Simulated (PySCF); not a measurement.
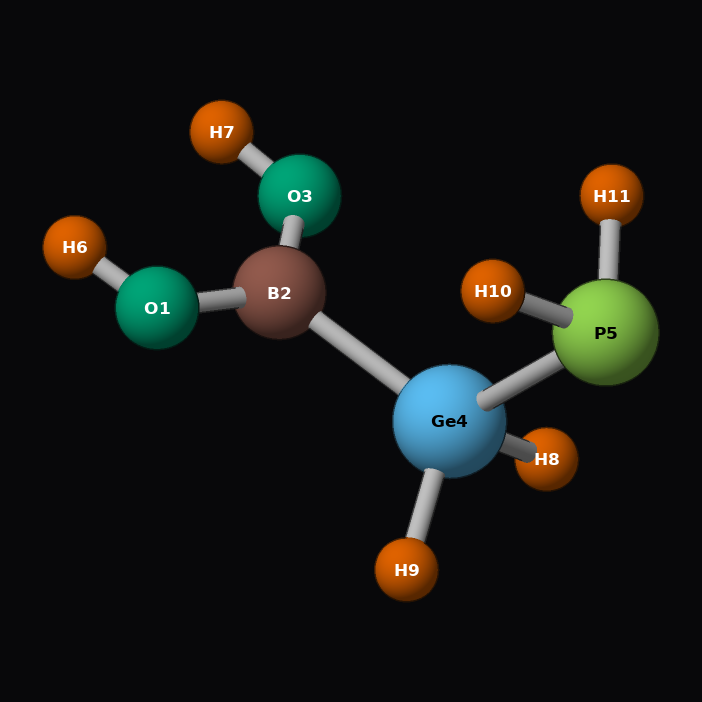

The questions are on isotropic NMR shieldings of the H atoms. Computed geometry: GFN2-xTB optimisation. No frequency run is at hand to confirm it as a minimum. Level of theory: GIAO PBE0/pcSseg-1 NMR shielding, non-relativistic, gas phase (PySCF 2.14.0).

Give the isotropic NMR shieldings of the H atoms atom by atom.

```
atom  σ (ppm)
  H6    27.63
  H7    27.63
  H8    28.32
  H9    28.32
 H10    30.67
 H11    30.67
```

The geometry is semi-empirical. Around B, Ge, P such bond lengths and angles can be off by a tenth of an ångström or more and by several degrees, and values that hang on the shape move with them.

Run time: a run of the PBE0/pcSseg-1 NMR shielding calculation behind this needed 20 s of wall time on one thread of Arm Neoverse V1. Shared host.
